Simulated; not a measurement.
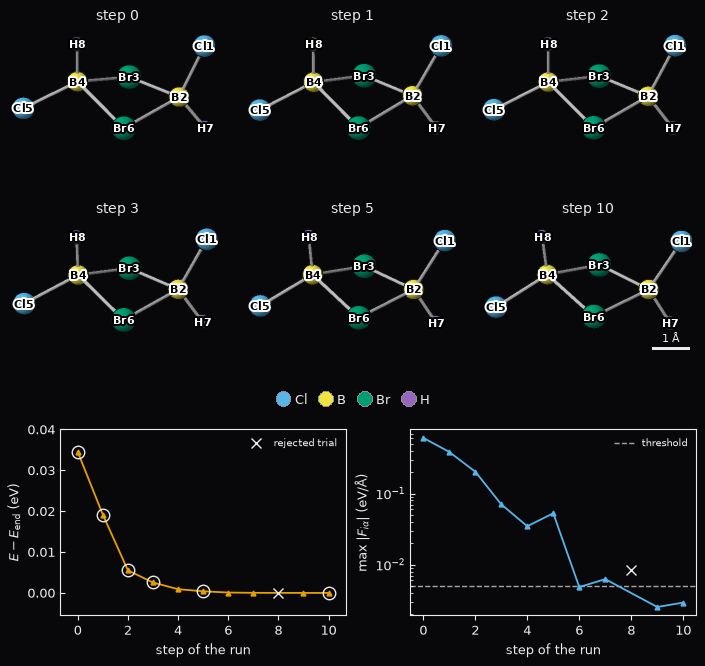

Frames of a relaxation of B2H2Br2Cl2, marked on the history of the run. The picture is a ball-and-stick view, seen at a tilt.

The start comes from GFN2-xTB.

The calculation used RKS PBE0-D4/def2-TZVP. Set-up: force threshold 0.005 eV/Å; at most 150 steps.

> What happens along the run?

After 9 accepted moves (10 points after the start) the energy has fallen by 0.035 eV. Largest force component: 0.61 eV/Å at the start, 0.0029 eV/Å at the end. The line search rejected the trial step at point 8 of the run, counted from 0. The forces were under the threshold at step 6 (counted from 0), but the run went on from there. The largest move after the best rigid fit is that of Cl1, 0.21 Å. By element the largest moves are Cl 0.21 Å, H 0.16 Å, Br 0.15 Å, B 0.02 Å. Some distances before and after: B4–Cl5 1.728 → 1.760 Å, B4–Br6 2.153 → 2.125 Å, Cl1–B2 1.746 → 1.764 Å, B2–H7 1.171 → 1.185 Å. Bond angles that change, for instance: Br3–B4–Br6 92.2° → 94.4°. From step 0 to 1: H7 moves most (0.10 Å), energy −0.015 eV. From step 1 to 2: H7 moves most (0.04 Å), energy −0.014 eV. From step 2 to 3: Cl1 moves most (0.05 Å), energy −0.003 eV. From step 3 to 5: Cl1 moves most (0.09 Å), energy −0.002 eV. From step 5 to 10: Cl1 moves most (0.05 Å), energy 0.000 eV.

| step | E − E(0), eV | largest force component, eV/Å | note |
| --- | --- | --- | --- |
| 0 | 0.0000 | 0.6092 |  |
| 1 | -0.0153 | 0.3858 |  |
| 2 | -0.0290 | 0.2035 |  |
| 3 | -0.0320 | 0.0706 |  |
| 4 | -0.0336 | 0.0347 |  |
| 5 | -0.0341 | 0.0528 |  |
| 6 | -0.0344 | 0.0048 |  |
| 7 | -0.0345 | 0.0063 |  |
| 8 | -0.0345 | 0.0085 | rejected |
| 9 | -0.0345 | 0.0025 |  |
| 10 | -0.0345 | 0.0029 |  |

A run of the PBE0-D4/def2-TZVP relaxation behind this (8 atoms in its input) took 51 s of wall time on 8 threads of Arm Neoverse V2. The command was `dft run in.yaml --threads 8 --pin off --events-out ev --progress --plain --max-ram 18278MiB`. The host was shared with other jobs. The program was a development build.
